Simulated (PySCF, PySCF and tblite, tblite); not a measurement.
# C4H6O2: a path driven as a shift of bonds, and NMR exchange, part 2 of 3

PySCF and tblite. Atoms count from 0. Earlier steps stand in the parts before.

## 11. Shieldings, end: CAM-B3LYP/pcSseg-1

The job: settings as JSON, then the geometry in Å.

```
{"job": {"kind": "nmr", "xc": "CAM-B3LYP", "basis": "pcSseg-1", "pop": false}, "charge": 0, "multiplicity": 1}
C     -1.771266    -0.601293     0.209918
C     -0.441836     0.084431     0.374163
O     -0.213763     0.831586     1.324158
C      0.547785    -0.185118    -0.647050
C      1.771264     0.387918    -0.582500
O      2.163307     1.206597     0.368730
H     -1.627663    -1.679939     0.201353
H     -2.436495    -0.327924     1.024309
H     -2.216775    -0.312311    -0.739895
H      1.396754     1.305960     1.001327
H      0.297998    -0.846897    -1.457358
H      2.530066     0.202937    -1.335733
```

The program printed:

```text
coarse grid: 10240 points
cycle   1  E = -306.0787544234  dE =  1.100e+00  |g| = 9.424e-01  |ddm| = 3.026e+00
cycle   2  E = -305.8606488836  dE =  2.181e-01  |g| = 1.473e+00  |ddm| = 1.836e+00
cycle   3  E = -306.2432213658  dE = -3.826e-01  |g| = 1.459e-01  |ddm| = 1.306e+00
cycle   4  E = -306.2470863684  dE = -3.865e-03  |g| = 6.260e-02  |ddm| = 1.295e-01
cycle   5  E = -306.2477720395  dE = -6.857e-04  |g| = 1.635e-02  |ddm| = 4.844e-02
cycle   6  E = -306.2478237803  dE = -5.174e-05  |g| = 5.965e-03  |ddm| = 1.597e-02
cycle   7  E = -306.2478311349  dE = -7.355e-06  |g| = 1.675e-03  |ddm| = 6.251e-03
final grid: 99480 points
cycle   8  E = -306.3154537624  dE = -2.637e-05  |g| = 4.690e-03  |ddm| = 1.403e-02
cycle   9  E = -306.3154500014  dE =  3.761e-06  |g| = 6.596e-03  |ddm| = 7.428e-03
cycle  10  E = -306.3154583579  dE = -8.357e-06  |g| = 7.452e-04  |ddm| = 4.782e-03
cycle  11  E = -306.3154584660  dE = -1.080e-07  |g| = 2.322e-04  |ddm| = 6.338e-04
cycle  12  E = -306.3154584812  dE = -1.525e-08  |g| = 1.154e-04  |ddm| = 3.413e-04
cycle  13  E = -306.3154584849  dE = -3.706e-09  |g| = 4.189e-05  |ddm| = 1.152e-04
cycle  14  E = -306.3154584855  dE = -5.890e-10  |g| = 1.343e-05  |ddm| = 6.816e-05
converged SCF energy = -306.3154584855

GIAO shielding tensors (ppm)
atom      isotropic    diamagn.    paramagn.     s11        s22        s33       span
  0 C      152.977     250.024     -97.046    129.752    139.603    189.576     59.824
  1 C      -28.110     248.307    -276.416   -106.201    -78.543    100.415    206.615
  2 O     -194.003     403.553    -597.556   -591.506   -316.750    326.246    917.752
  3 C       78.623     261.898    -183.276    -30.773    117.460    149.182    179.955
  4 C        6.152     248.786    -242.634   -101.733     14.455    105.734    207.467
  5 O      164.854     393.523    -228.669     12.427    146.890    335.245    322.818
  6 H       29.435      29.708      -0.273     26.458     28.813     33.032      6.574
  7 H       29.818      29.044       0.774     26.483     28.377     34.593      8.111
  8 H       29.436      29.681      -0.245     26.451     28.832     33.026      6.575
  9 H       18.035      31.887     -13.852      6.181     17.145     30.781     24.600
 10 H       26.435      34.348      -7.913     23.806     25.561     29.936      6.130
 11 H       24.411      28.637      -4.226     21.625     24.727     26.880      5.256
```

It took 12 s on 1 thread of INTEL XEON PLATINUM 8581C at 2.10GHz, shared host; peak memory 0.66 GiB.

This run: HOMO -8.56 eV, LUMO -0.18 eV; dipole 2.91 D.

## 12. Kinetics and line shapes

The job: settings as JSON, then the geometry in Å.

```
{"job": {"smiles": "CC(O)=CC=O", "charge": 0, "mult": 1, "motion": "shift", "what": "hydrogen transfer in a chelate ring", "atoms": [9, 2, 5], "drives": [{"terms": [["d", [9, 2], 1], ["d", [9, 5], -1]], "neg": true, "n": 14}], "study": "path", "level": {"kind": "nmr", "xc": "CAM-B3LYP", "basis": "pcSseg-1"}, "fields": [600, 800, 900], "first": 2, "seed": 923, "refine": {"xc": "PBE0", "basis": "def2-SVP"}, "kind": "path"}, "charge": 0, "multiplicity": 1}
C     -1.733754    -0.553799     0.232705
C     -0.379902     0.074903     0.244863
O     -0.224529     1.037690     1.132013
C      0.629803    -0.306270    -0.592173
C      1.901566     0.337831    -0.527431
O      2.184366     1.247229     0.249703
H     -1.796355    -1.338547    -0.513471
H     -1.949480    -0.964640     1.217574
H     -2.483762     0.208503     0.028237
H      0.713740     1.379256     1.046160
H      0.478077    -1.094591    -1.307683
H      2.661427    -0.028251    -1.236524
```

The program printed:

```text
stationary points (kcal/mol above the start)
  n  kind          group   xTB      DFT    lowest mode
  0  minimum      Cs       0.00     0.00      37.9
  1  saddle       Cs       2.95     3.10   -1194.2
  2  minimum      Cs      -1.20     0.07      98.8

GFN2-xTB energies: T/K, barrier G, reaction G (kcal/mol), k forward, k back (1/s)
 150.00     0.71    -0.88   2.91e+11   1.54e+10
 200.00     0.76    -0.86   6.09e+11   6.92e+10
 250.00     0.84    -0.85   9.67e+11   1.74e+11
 298.15     0.92    -0.84   1.32e+12   3.18e+11
 350.00     1.02    -0.83   1.69e+12   5.09e+11
 400.00     1.12    -0.82   2.03e+12   7.18e+11
 500.00     1.36    -0.81   2.66e+12   1.17e+12

CAM-B3LYP/pcSseg-1 + D3(BJ) energies: T/K, barrier G, reaction G (kcal/mol), k forward, k back (1/s)
 150.00     0.86     0.40   1.76e+11   6.77e+11
 200.00     0.91     0.41   4.19e+11   1.18e+12
 250.00     0.99     0.42   7.16e+11   1.68e+12
 298.15     1.07     0.44   1.02e+12   2.13e+12
 350.00     1.17     0.44   1.36e+12   2.58e+12
 400.00     1.27     0.45   1.68e+12   2.97e+12
 500.00     1.51     0.46   2.29e+12   3.64e+12
```

Barriers by level (kcal/mol; entropies in cal/(mol K)). Zero-point and thermal terms come from xTB in every row. ΔG‡ leaves symmetry out; the rate counts one path; effective ΔG‡, where given, is the barrier that would give that rate by Eyring's equation alone:

```
                      level   ΔE‡  with zero-point   ΔH‡   ΔS‡  ΔG‡ (298 K)  ΔE of reaction  k at 298 K (1/s)  effective ΔG‡
                   GFN2-xTB  2.95             0.64  0.36  -1.9         0.92           -1.20           1.3e+12           0.92
CAM-B3LYP/pcSseg-1 + D3(BJ)  3.10             0.79  0.51  -1.9         1.07            0.07             1e+12           1.07
```

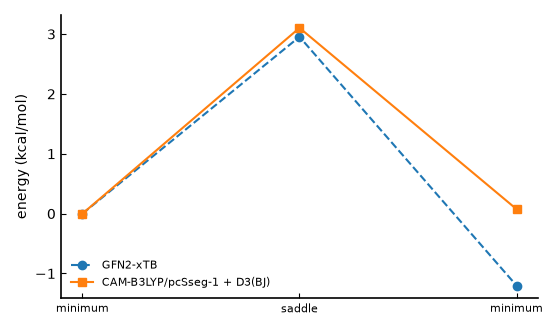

The xTB stationary points, at both levels.

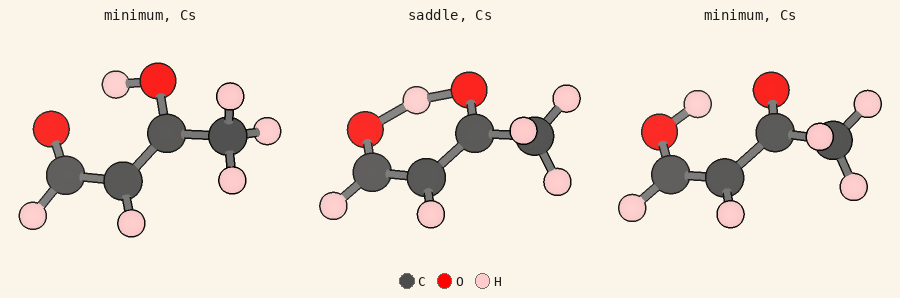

The stationary points in order.

Sites that the driver pairs across this motion, and where their lines would merge (no couplings; faster rotations or exchange between molecules can average them sooner):

```
nucleus                      sites: shielding (ppm)  proton frequency (MHz)  spread (Hz)  coalescence (K)  lines at 298 K
    17O                 O5: -179.8; O5 (end): 164.9                     900        42064         below 40               –
    17O                 O2: 143.7; O2 (end): -194.0                     900        41217         below 40               –
    13C                    C4: -17.1; C4 (end): 6.2                     900         5263         below 40               –
    13C                   C1: -9.6; C1 (end): -28.1                     900         4185         below 40               –
     1H                H11: 22.43; H11 (end): 24.41                     900         1784         below 40               –
    13C                  C0: 160.7; C0 (end): 153.0                     900         1756         below 40               –
     1H                  H9: 17.15; H9 (end): 18.04                     900          797         below 40               –
     1H  H6, H7, H8: 29.72; H6, H7, H8 (end): 29.56                     900          141         below 40               –
```

Rows that set an atom against itself at the end compare its shielding in the two forms.

Lines of quadrupolar nuclei are broad, so their coalescence could hardly be seen.

## 13. Shieldings, start: CAM-B3LYP/pcSseg-1 in chloroform

The job: settings as JSON, then the geometry in Å.

```
{"job": {"kind": "nmr", "xc": "CAM-B3LYP", "basis": "pcSseg-1", "solvent": "chloroform", "pop": false}, "charge": 0, "multiplicity": 1}
C     -1.733754    -0.553799     0.232705
C     -0.379902     0.074903     0.244863
O     -0.224529     1.037690     1.132013
C      0.629803    -0.306270    -0.592173
C      1.901566     0.337831    -0.527431
O      2.184366     1.247229     0.249703
H     -1.796355    -1.338547    -0.513471
H     -1.949480    -0.964640     1.217574
H     -2.483762     0.208503     0.028237
H      0.713740     1.379256     1.046160
H      0.478077    -1.094591    -1.307683
H      2.661427    -0.028251    -1.236524
```

The program printed:

```text
coarse grid: 10240 points
cycle   1  E = -306.0936762512  dE =  1.099e+00  |g| = 9.260e-01  |ddm| = 3.040e+00
cycle   2  E = -305.9289470943  dE =  1.647e-01  |g| = 1.360e+00  |ddm| = 1.578e+00
cycle   3  E = -306.2509225952  dE = -3.220e-01  |g| = 1.251e-01  |ddm| = 1.053e+00
cycle   4  E = -306.2536041638  dE = -2.682e-03  |g| = 5.914e-02  |ddm| = 1.137e-01
cycle   5  E = -306.2541951038  dE = -5.909e-04  |g| = 1.521e-02  |ddm| = 4.341e-02
cycle   6  E = -306.2542440451  dE = -4.894e-05  |g| = 5.469e-03  |ddm| = 1.515e-02
cycle   7  E = -306.2542517803  dE = -7.735e-06  |g| = 1.462e-03  |ddm| = 5.892e-03
final grid: 99480 points
cycle   8  E = -306.3216503471  dE = -2.686e-05  |g| = 4.502e-03  |ddm| = 1.378e-02
cycle   9  E = -306.3216479481  dE =  2.399e-06  |g| = 6.103e-03  |ddm| = 6.872e-03
cycle  10  E = -306.3216546971  dE = -6.749e-06  |g| = 6.830e-04  |ddm| = 4.152e-03
cycle  11  E = -306.3216548054  dE = -1.083e-07  |g| = 2.361e-04  |ddm| = 6.064e-04
cycle  12  E = -306.3216548271  dE = -2.174e-08  |g| = 1.050e-04  |ddm| = 3.763e-04
cycle  13  E = -306.3216548305  dE = -3.372e-09  |g| = 4.635e-05  |ddm| = 1.165e-04
cycle  14  E = -306.3216548314  dE = -8.822e-10  |g| = 1.127e-05  |ddm| = 9.251e-05
converged SCF energy = -306.3216548314

GIAO shielding tensors (ppm)
atom      isotropic    diamagn.    paramagn.     s11        s22        s33       span
  0 C      160.790     246.934     -86.144    142.551    150.906    188.914     46.363
  1 C      -11.999     252.876    -264.874   -118.826    -21.061    103.891    222.717
  2 O      146.082     396.275    -250.193     -8.872    148.289    298.829    307.701
  3 C       78.566     260.644    -182.078    -30.914    122.597    144.014    174.928
  4 C      -19.536     245.460    -264.996   -113.263    -44.945     99.600    212.863
  5 O     -152.764     406.934    -559.698   -543.124   -289.401    374.232    917.356
  6 H       29.888      29.664       0.224     25.862     29.035     34.767      8.905
  7 H       29.420      28.023       1.397     25.960     27.565     34.737      8.777
  8 H       29.414      28.016       1.398     25.964     27.545     34.734      8.770
  9 H       17.244      31.412     -14.168      5.341     15.360     31.030     25.689
 10 H       26.164      34.125      -7.961     23.657     25.351     29.485      5.829
 11 H       22.404      27.249      -4.845     19.808     22.596     24.807      4.999
```

Wall time 12 s (1 thread of INTEL XEON PLATINUM 8581C at 2.10GHz, shared host); peak memory 0.73 GiB.

In short: HOMO -8.43 eV, LUMO -0.29 eV; dipole 3.77 D.

## 14. Single-point energy, saddle of leg 1: CAM-B3LYP/pcSseg-1 in chloroform

The job: settings as JSON, then the geometry in Å.

```
{"job": {"kind": "sp", "xc": "CAM-B3LYP", "basis": "pcSseg-1", "solvent": "chloroform", "pop": false}, "charge": 0, "multiplicity": 1}
C     -1.748201    -0.557760     0.240904
C     -0.385458     0.059401     0.311423
O     -0.112360     0.828528     1.288701
C      0.568805    -0.205011    -0.679948
C      1.811656     0.400006    -0.554135
O      2.109760     1.169416     0.407863
H     -1.663448    -1.642657     0.229745
H     -2.339884    -0.246288     1.097464
H     -2.245622    -0.250458    -0.677094
H      1.041430     1.162196     1.065154
H      0.344503    -0.852985    -1.506820
H      2.581411     0.217510    -1.307820
```

The program printed:

```text
coarse grid: 10240 points
cycle   1  E = -306.0977143230  dE =  1.114e+00  |g| = 8.976e-01  |ddm| = 3.020e+00
cycle   2  E = -305.9699389084  dE =  1.278e-01  |g| = 1.268e+00  |ddm| = 1.347e+00
cycle   3  E = -306.2439503178  dE = -2.740e-01  |g| = 9.773e-02  |ddm| = 8.664e-01
cycle   4  E = -306.2459194445  dE = -1.969e-03  |g| = 3.881e-02  |ddm| = 8.999e-02
cycle   5  E = -306.2462489144  dE = -3.295e-04  |g| = 8.270e-03  |ddm| = 3.489e-02
cycle   6  E = -306.2462613138  dE = -1.240e-05  |g| = 4.559e-03  |ddm| = 9.592e-03
cycle   7  E = -306.2462648995  dE = -3.586e-06  |g| = 1.207e-03  |ddm| = 3.489e-03
final grid: 99480 points
cycle   8  E = -306.3166368692  dE = -2.954e-05  |g| = 4.603e-03  |ddm| = 1.524e-02
cycle   9  E = -306.3166341093  dE =  2.760e-06  |g| = 6.140e-03  |ddm| = 6.117e-03
cycle  10  E = -306.3166408647  dE = -6.755e-06  |g| = 5.592e-04  |ddm| = 3.962e-03
cycle  11  E = -306.3166409180  dE = -5.326e-08  |g| = 1.613e-04  |ddm| = 4.215e-04
cycle  12  E = -306.3166409237  dE = -5.714e-09  |g| = 7.709e-05  |ddm| = 1.695e-04
cycle  13  E = -306.3166409247  dE = -1.017e-09  |g| = 1.246e-05  |ddm| = 6.037e-05
cycle  14  E = -306.3166409248  dE = -6.412e-11  |g| = 6.102e-06  |ddm| = 2.354e-05
converged SCF energy = -306.3166409248
```

It took 5.9 s on 1 thread of INTEL XEON PLATINUM 8581C at 2.10GHz, shared host; peak memory 0.61 GiB.

Key values: HOMO -8.34 eV, LUMO -0.25 eV; dipole 3.82 D.

## 15. Shieldings, end: CAM-B3LYP/pcSseg-1 in chloroform

The job: settings as JSON, then the geometry in Å.

```
{"job": {"kind": "nmr", "xc": "CAM-B3LYP", "basis": "pcSseg-1", "solvent": "chloroform", "pop": false}, "charge": 0, "multiplicity": 1}
C     -1.771266    -0.601293     0.209918
C     -0.441836     0.084431     0.374163
O     -0.213763     0.831586     1.324158
C      0.547785    -0.185118    -0.647050
C      1.771264     0.387918    -0.582500
O      2.163307     1.206597     0.368730
H     -1.627663    -1.679939     0.201353
H     -2.436495    -0.327924     1.024309
H     -2.216775    -0.312311    -0.739895
H      1.396754     1.305960     1.001327
H      0.297998    -0.846897    -1.457358
H      2.530066     0.202937    -1.335733
```

The program printed:

```text
coarse grid: 10240 points
cycle   1  E = -306.0952110596  dE =  1.083e+00  |g| = 9.234e-01  |ddm| = 3.026e+00
cycle   2  E = -305.9376712292  dE =  1.575e-01  |g| = 1.348e+00  |ddm| = 1.538e+00
cycle   3  E = -306.2506339776  dE = -3.130e-01  |g| = 1.259e-01  |ddm| = 1.034e+00
cycle   4  E = -306.2534477029  dE = -2.814e-03  |g| = 5.546e-02  |ddm| = 1.078e-01
cycle   5  E = -306.2539833304  dE = -5.356e-04  |g| = 1.417e-02  |ddm| = 4.151e-02
cycle   6  E = -306.2540227359  dE = -3.941e-05  |g| = 5.294e-03  |ddm| = 1.332e-02
cycle   7  E = -306.2540288591  dE = -6.123e-06  |g| = 1.347e-03  |ddm| = 5.277e-03
final grid: 99480 points
cycle   8  E = -306.3216105665  dE = -2.703e-05  |g| = 4.314e-03  |ddm| = 1.419e-02
cycle   9  E = -306.3216082998  dE =  2.267e-06  |g| = 5.761e-03  |ddm| = 6.511e-03
cycle  10  E = -306.3216145444  dE = -6.245e-06  |g| = 6.778e-04  |ddm| = 3.886e-03
cycle  11  E = -306.3216146363  dE = -9.193e-08  |g| = 2.124e-04  |ddm| = 5.500e-04
cycle  12  E = -306.3216146512  dE = -1.488e-08  |g| = 9.564e-05  |ddm| = 3.079e-04
cycle  13  E = -306.3216146539  dE = -2.734e-09  |g| = 4.050e-05  |ddm| = 1.011e-04
cycle  14  E = -306.3216146545  dE = -6.204e-10  |g| = 1.158e-05  |ddm| = 7.020e-05
converged SCF energy = -306.3216146545

GIAO shielding tensors (ppm)
atom      isotropic    diamagn.    paramagn.     s11        s22        s33       span
  0 C      152.425     249.761     -97.336    129.378    137.849    190.048     60.670
  1 C      -31.343     248.664    -280.007   -104.544    -89.868    100.385    204.929
  2 O     -170.184     404.623    -574.807   -546.385   -290.027    325.860    872.246
  3 C       77.938     261.412    -183.475    -31.932    115.600    150.145    182.078
  4 C        5.369     249.064    -243.695   -101.922     11.897    106.133    208.055
  5 O      169.553     394.422    -224.869     21.126    151.623    335.910    314.784
  6 H       29.210      29.387      -0.176     26.186     28.528     32.916      6.730
  7 H       29.869      28.969       0.900     26.522     28.454     34.630      8.109
  8 H       29.212      29.360      -0.148     26.179     28.547     32.909      6.731
  9 H       18.135      32.084     -13.949      6.085     17.097     31.223     25.138
 10 H       26.142      34.067      -7.925     23.671     25.172     29.583      5.911
 11 H       24.239      28.369      -4.130     21.385     24.686     26.646      5.261
```

Run time: 12 s. Hardware: 1 thread of INTEL XEON PLATINUM 8581C at 2.10GHz, shared host; peak memory 0.73 GiB.

This run: HOMO -8.50 eV, LUMO -0.12 eV; dipole 3.51 D.

## 16. Second level: CAM-B3LYP/pcSseg-1 + D3(BJ), IEF-PCM chloroform

The job: settings as JSON, then the geometry in Å.

```
{"job": {"smiles": "CC(O)=CC=O", "charge": 0, "mult": 1, "motion": "shift", "what": "hydrogen transfer in a chelate ring", "atoms": [9, 2, 5], "drives": [{"terms": [["d", [9, 2], 1], ["d", [9, 5], -1]], "neg": true, "n": 14}], "study": "path", "level": {"kind": "nmr", "xc": "CAM-B3LYP", "basis": "pcSseg-1", "wide": true, "solvent": "chloroform"}, "fields": [600, 800, 900], "first": 2, "seed": 923, "refine": {"xc": "PBE0", "basis": "def2-SVP"}, "kind": "pathvar"}, "charge": 0, "multiplicity": 1}
C     -1.733754    -0.553799     0.232705
C     -0.379902     0.074903     0.244863
O     -0.224529     1.037690     1.132013
C      0.629803    -0.306270    -0.592173
C      1.901566     0.337831    -0.527431
O      2.184366     1.247229     0.249703
H     -1.796355    -1.338547    -0.513471
H     -1.949480    -0.964640     1.217574
H     -2.483762     0.208503     0.028237
H      0.713740     1.379256     1.046160
H      0.478077    -1.094591    -1.307683
H      2.661427    -0.028251    -1.236524
```

The program printed:

```text
stationary points (kcal/mol above the start)
  n  kind          group   xTB      DFT    lowest mode
  0  minimum      Cs       0.00     0.00      37.9
  1  saddle       Cs       2.95     3.17   -1194.2
  2  minimum      Cs      -1.20     0.02      98.8

GFN2-xTB energies: T/K, barrier G, reaction G (kcal/mol), k forward, k back (1/s)
 150.00     0.71    -0.88   2.91e+11   1.54e+10
 200.00     0.76    -0.86   6.09e+11   6.92e+10
 250.00     0.84    -0.85   9.67e+11   1.74e+11
 298.15     0.92    -0.84   1.32e+12   3.18e+11
 350.00     1.02    -0.83   1.69e+12   5.09e+11
 400.00     1.12    -0.82   2.03e+12   7.18e+11
 500.00     1.36    -0.81   2.66e+12   1.17e+12

CAM-B3LYP/pcSseg-1 + D3(BJ) energies: T/K, barrier G, reaction G (kcal/mol), k forward, k back (1/s)
 150.00     0.86     0.40   1.76e+11   6.77e+11
 200.00     0.91     0.41   4.19e+11   1.18e+12
 250.00     0.99     0.42   7.16e+11   1.68e+12
 298.15     1.07     0.44   1.02e+12   2.13e+12
 350.00     1.17     0.44   1.36e+12   2.58e+12
 400.00     1.27     0.45   1.68e+12   2.97e+12
 500.00     1.51     0.46   2.29e+12   3.64e+12

CAM-B3LYP/pcSseg-1 + D3(BJ), IEF-PCM chloroform energies: T/K, barrier G, reaction G (kcal/mol), k forward, k back (1/s)
 150.00     0.92     0.35   1.42e+11   4.58e+11
 200.00     0.98     0.36   3.56e+11   8.83e+11
 250.00     1.05     0.37   6.28e+11   1.33e+12
 298.15     1.13     0.38   9.18e+11   1.75e+12
 350.00     1.23     0.39   1.24e+12   2.18e+12
 400.00     1.34     0.40   1.55e+12   2.56e+12
 500.00     1.57     0.41   2.14e+12   3.24e+12
```

Barriers by level (kcal/mol; entropies in cal/(mol K)). Zero-point and thermal terms come from xTB in every row. ΔG‡ leaves symmetry out; the rate counts one path; effective ΔG‡, where given, is the barrier that would give that rate by Eyring's equation alone:

```
                                          level   ΔE‡  with zero-point   ΔH‡   ΔS‡  ΔG‡ (298 K)  ΔE of reaction  k at 298 K (1/s)  effective ΔG‡
                                       GFN2-xTB  2.95             0.64  0.36  -1.9         0.92           -1.20           1.3e+12           0.92
                    CAM-B3LYP/pcSseg-1 + D3(BJ)  3.10             0.79  0.51  -1.9         1.07            0.07             1e+12           1.07
CAM-B3LYP/pcSseg-1 + D3(BJ), IEF-PCM chloroform  3.17             0.86  0.57  -1.9         1.13            0.02           9.2e+11           1.13
```

(Continued in part 3 of 3.)

Hardware used for the timed runs behind this: one thread of Intel Xeon Platinum 8581C. The machines were shared with other jobs.
